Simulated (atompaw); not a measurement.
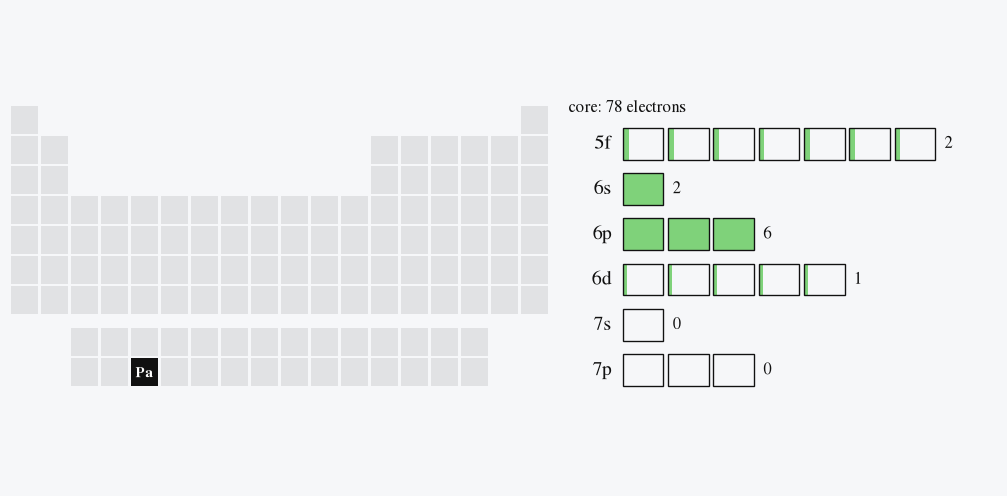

**Figure 1.** Left, the place of protactinium in the periodic table; right, the valence shells of the reference configuration: a box for each of the 2l + 1 orbitals, shaded by the share of the shell that is filled, with the electron count at the right.

# Pa: pseudopotential generation

System: protactinium (Pa, Z = 91), core [Xe] 4f14 5d10, reference valence 5f2 6s2 6p6 6d1 7s0 7p0 (an ion of charge +2), valence charge 13.
Method: PAW (atompaw) potential, PBE, scalar-relativistic, made with atompaw 4.2.0.5.

## Input file
```
Pa 91
GGA-PBE scalarrelativistic loggrid 2001 logderivrange -6 5 276
7 7 6 5 0 0
7 0 0
7 1 0
6 2 1
5 3 2
0 0 0
c
c
c
c
c
v
v
c
c
c
c
v
v
c
c
c
v
c
v
3
3.00 2.25 2.30 2.30
n
n
y
1.8
n
y
1.6
n
custom polynom2 7 10 vanderbiltortho sinc
bessel
2.30
2.15
3.00
3.00
2.90
2.90
1.60
1.60
```

The lines that ask for output files, and the closing END, are left off the end of the input.

Command:
```bash
atompaw < Pa.input > Pa.log
```

## Log
```
 Completed calculations for Pa (AE)

 Exchange-correlation type: GGA, Perdew-Burke-Ernzerhof

 Radial integration grid is logarithmic
 r0 =   7.6178356E-05 h =   6.9322304E-03   n =      2001 rmax =   8.0000000E+01

 Scalar relativistic calculation

 AEatom converged in  32 iterations
   nz     =  91.00
   delta  =       1.786886718190E-15

 All Electron Orbital energies:
  n  l      occupancy      energy
  1  0      2.0000000E+00 -8.3103221E+03
  2  0      2.0000000E+00 -1.5480554E+03
  3  0      2.0000000E+00 -3.9003820E+02
  4  0      2.0000000E+00 -9.9344334E+01
  5  0      2.0000000E+00 -2.2600209E+01
  6  0      2.0000000E+00 -4.3022925E+00
  7  0      0.0000000E+00 -1.0749840E+00
  2  1      6.0000000E+00 -1.2901619E+03
  3  1      6.0000000E+00 -3.1828334E+02
  4  1      6.0000000E+00 -7.5907746E+01
  5  1      6.0000000E+00 -1.5416964E+01
  6  1      6.0000000E+00 -2.5868930E+00
  7  1      0.0000000E+00 -7.3419260E-01
  3  2      1.0000000E+01 -2.5519879E+02
  4  2      1.0000000E+01 -5.2028174E+01
  5  2      1.0000000E+01 -7.7867866E+00
  6  2      1.0000000E+00 -1.0288640E+00
  4  3      1.4000000E+01 -2.6586434E+01
  5  3      2.0000000E+00 -1.1079974E+00

 Total energy
   Total                    :   -54410.47395932390646

 ---
 Completed calculations for Pa (SC)

 Exchange-correlation type: GGA, Perdew-Burke-Ernzerhof

 Radial integration grid is logarithmic
 r0 =   7.6178356E-05 h =   6.9322304E-03   n =      2001 rmax =   8.0000000E+01

 Scalar relativistic calculation

 SCatom converged in   4 iterations
   nz     =  91.00
   delta  =       3.101580608147E-15

 Valence Electron Orbital energies:
  n  l      occupancy      energy
   6  0      2.0000000E+00 -4.3022925E+00
   7  0      0.0000000E+00 -1.0749840E+00
   6  1      6.0000000E+00 -2.5868930E+00
   7  1      0.0000000E+00 -7.3419260E-01
   6  2      1.0000000E+00 -1.0288640E+00
   5  3      2.0000000E+00 -1.1079974E+00

 Total energy
   Total                    :   -54410.47395931703068
   Valence                  :     -994.27369528952408

 PAW parameters:
       lmax =            3
         rc =    3.0133648230640806
        irc =         1528
   rc_shape =    2.2521720716787206
    rc_vloc =    2.3154984147278763
    rc_core =    2.3154984147278763
   Vloc: truncated form - Vps(r)=A.sin(qr)/r for r<rc
   Projector type: improved polynomial pseudization + Vanderbilt ortho.
   Sinc^2 compensation charge shape zeroed at   2.2522E+00

 Number of basis functions     8
 No.   n  nodes  l      Energy         Cp coeff         Occ
  1    6    5    0   -0.4302292E+01 -0.2452756E+01  0.2000000E+01
  2    7    6    0   -0.1074984E+01  0.6361223E+01  0.0000000E+00
  3    6    4    1   -0.2586893E+01  0.5028860E+01  0.6000000E+01
  4    7    5    1   -0.7341926E+00 -0.1613305E+02  0.0000000E+00
  5    6    3    2   -0.1028864E+01  0.2221065E+01  0.1000000E+01
  6  999    4    2    0.1800000E+01 -0.4389853E+00  0.0000000E+00
  7    5    1    3   -0.1107997E+01 -0.2260834E+01  0.2000000E+01
  8  999    2    3    0.1600000E+01 -0.6247915E+01  0.0000000E+00

 Eigenvalues of overlap operator (in the basis of projectors):
    1        2.82728969E-01
    2        2.31164411E+00
    3        2.53306556E+00
    4        2.53460889E+00
    5        1.46815828E+01
    6        3.09316407E+02
    7        3.12373825E+02
    8        3.47405006E+03

 Orbital leakage outside PAW augmentation regions
   orb  is_core?  %out_of_sphere
   1 0    T           0.00
   2 0    T           0.00
   3 0    T           0.00
   4 0    T          -0.00
   5 0    T           0.00
   6 0    F           0.64
   7 0    F          70.09
   2 1    T           0.00
   3 1    T           0.00
   4 1    T           0.00
   5 1    T           0.00
   6 1    F           4.49
   7 1    F          89.11
   3 2    T          -0.00
   4 2    T           0.00
   5 2    T           0.00
   6 2    F          36.52
   4 3    T           0.00
   5 3    F           4.65

 Summary of PAW energies
   Total valence energy     :   -994.27371765646672
   Smooth energy            :     31.03369230673071
   One center               :  -1025.30740996319741
   Smooth kinetic           :     14.46906953594369
   Vloc energy              :      6.34090771084188
   Smooth exch-corr         :     -5.40858604046845
   One-center xc            :   -919.32293148213273
```

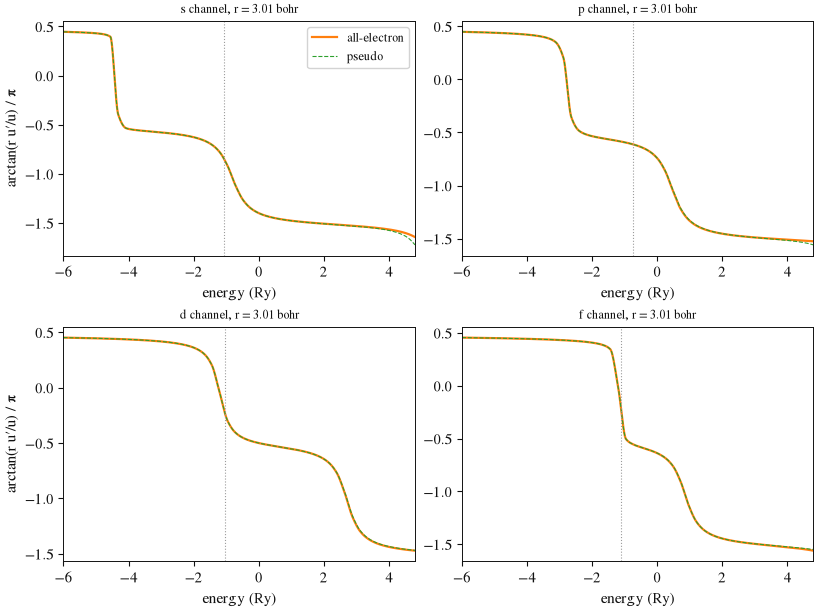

**Figure 2.** Unwrapped phase arctan(r u′/u) in units of π against energy, all-electron (solid) and pseudo (dashed); the pseudo phase is matched to the all-electron one at the reference energy. Here u = r R(r). A near-vertical step is a level narrower than the spacing of the points behind the curves. The dotted line marks the reference energy of the channel.

- Range over which the phases agree within 0.05 rad: s: up to about 4.2 Ry; p: up to about 4.4 Ry; d: over the whole range drawn; f: up to about 5.0 Ry.
- Ghost states: the plot shows none: the two phases stay within 0.26 rad of each other in all channels drawn. The separate test gives: no ghost state below the valence levels in the s, p, d, f channels.

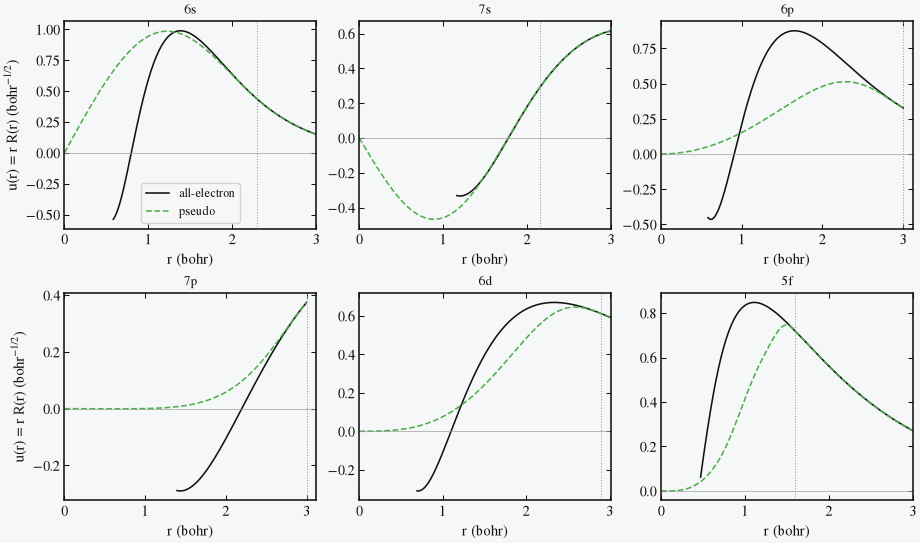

**Figure 3.** Pseudo-waves (dashed) against the all-electron radial functions (solid). Dotted lines mark the matching radii. The innermost oscillations of some all-electron curves aren't drawn. Pseudo-waves: 6s has no node; 7s has a node at about 1.8 bohr; 6p has no node; 7p has no node; 6d has no node; 5f has no node. A node in 7s is allowed, since a lower shell of the same l is also in the valence. 7p has no node although a lower shell of the same l is in the valence; a PAW or ultrasoft set allows that, since orthogonality runs through the overlap operator.

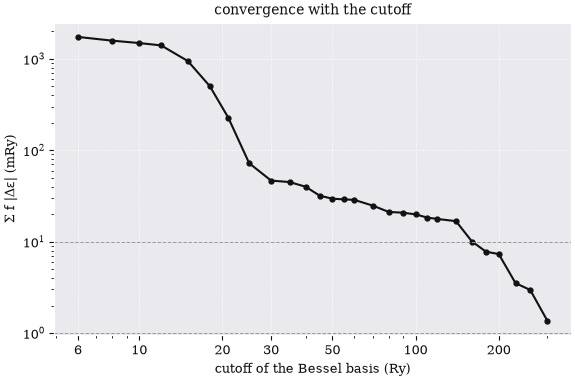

**Figure 4.** The pseudo-atom Hamiltonian at the reference potential is diagonalised in spherical Bessel functions (20 bohr box) up to the cutoff. Curve: occupation-weighted sum of the valence levels' distances from their values at 400 Ry.

- Cutoffs for 10 and 1 mRy in the occupation-weighted sum of levels: 180 Ry and over 300 Ry, on the ladder of cutoffs that was run.
- Error at 140 Ry: about 17 mRy.

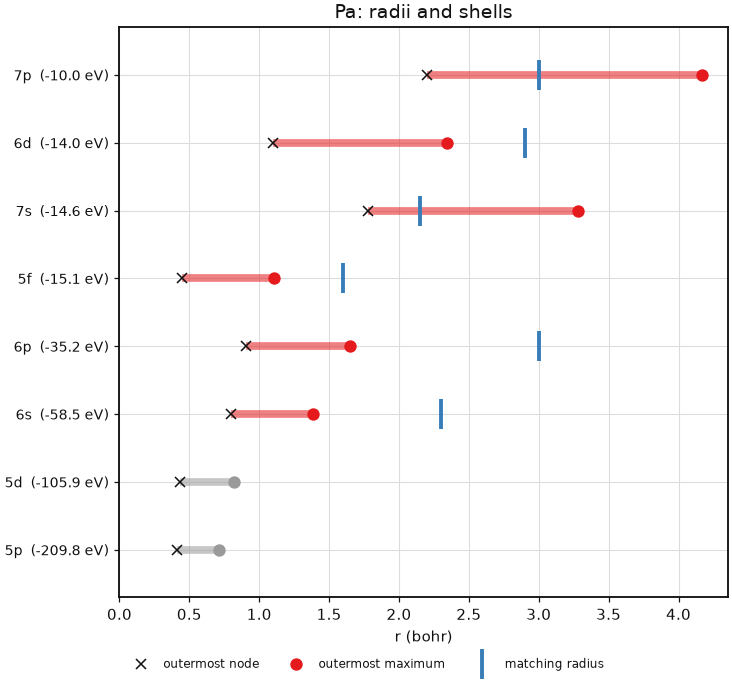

**Figure 5.** Outer shells of the all-electron reference atom: each bar runs from the outermost node (or the nucleus) to the outermost maximum of u(r); the tick is the radius chosen for the pseudo-wave. Shells without a tick have no pseudo-wave of their own. Levels, nodes and maxima are from ld1.x, scalar-relativistic.

- Radii against the shells: 6s: 2.30 bohr, outside the maximum; 6p: 3.00 bohr, outside the maximum; 5f: 1.60 bohr, outside the maximum; 7s: 2.15 bohr, between node and maximum; 6d: 2.90 bohr, outside the maximum; 7p: 3.00 bohr, between node and maximum.

## Key numbers

- outcome: generated
- cutoffs needed: 180 Ry and over 300 Ry (the cutoffs, on a coarse ladder, from which the occupation-weighted sum of valence levels, in a spherical-Bessel basis at the reference potential, stays within 10 and 1 mRy of its value at 400 Ry); ghost states and empty shells don't enter this sum
- ghost test: no ghost state below the valence levels in the s, p, d, f channels (spherical-Bessel basis up to 400 Ry, 20 bohr box)
- lowest eigenvalue of the overlap operator S in a Bessel basis (separate test): 0.22 (s channel)
- overlap eigenvalues printed by atompaw (projector basis): 0.283, 2.31, 2.53, 2.53, 14.7, 309, 312, 3.47e+03
- share of each valence orbital outside the PAW sphere: 6s 1 %, 7s 70 %, 6p 4 %, 7p 89 %, 6d 37 %, 5f 5 %
- range over which the phases arctan(r u′/u) at the test radius agree within 0.05 rad (a looser test near the poles than one of phase shifts): s: up to about 4.2 Ry; p: up to about 4.4 Ry; d: over the whole range computed; f: up to about 5.0 Ry
- valence energy, all-electron and PAW: −994.2737 and −994.2737 Ry
- hardware: 1 CPU thread, shared host
- wall time: 11 s
